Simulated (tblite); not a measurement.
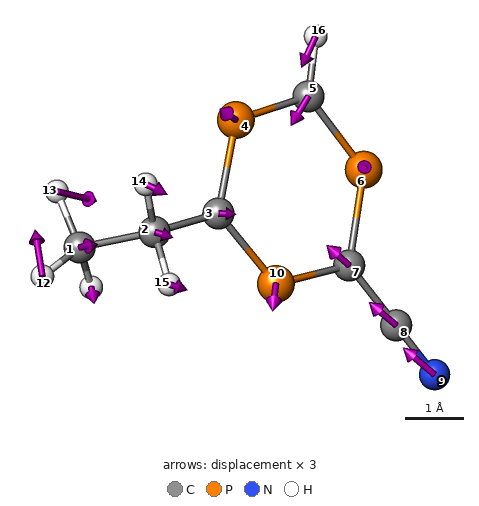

This is a relaxation of C6H6NP3. The starting structure is drawn; purple arrows show the displacements, magnified 3 times. The two geometries are superimposed by the best rigid fit.

The picture is a ball-and-stick view, seen at a tilt.

All numbers below come from tblite, GFN2-xTB geometry optimisation, gas phase. 

**Atoms of which element are displaced furthest, and by how much?**

Hydrogen: up to 0.37 Å, against 0.25 Å for nitrogen.

**What did the optimiser do to the structure, and how much energy did it gain?**

The largest move after the best rigid fit is that of an H atom, 0.37 Å. Largest moves by element: H 0.37 Å, N 0.25 Å, C 0.23 Å, P 0.20 Å. Some distances before and after: C–C 1.498 → 1.528 Å, C–H 1.116 → 1.089 Å, C–C 1.436 → 1.410 Å, C–N 1.173 → 1.149 Å. Among the angles between lasting bonds that change: P–C–P 116.6° → 134.4°, C–P–C 122.1° → 104.4°, P–C–P 118.3° → 135.8°. After 56 geometry steps the energy has fallen by 173.1 kJ/mol.

The GFN2-xTB geometry optimisation behind this (16 atoms in its input) took 0.68 s (wall time) on one thread of Intel Xeon Platinum 8488C, with a peak memory of 0.18 GiB. The host was shared with other jobs.
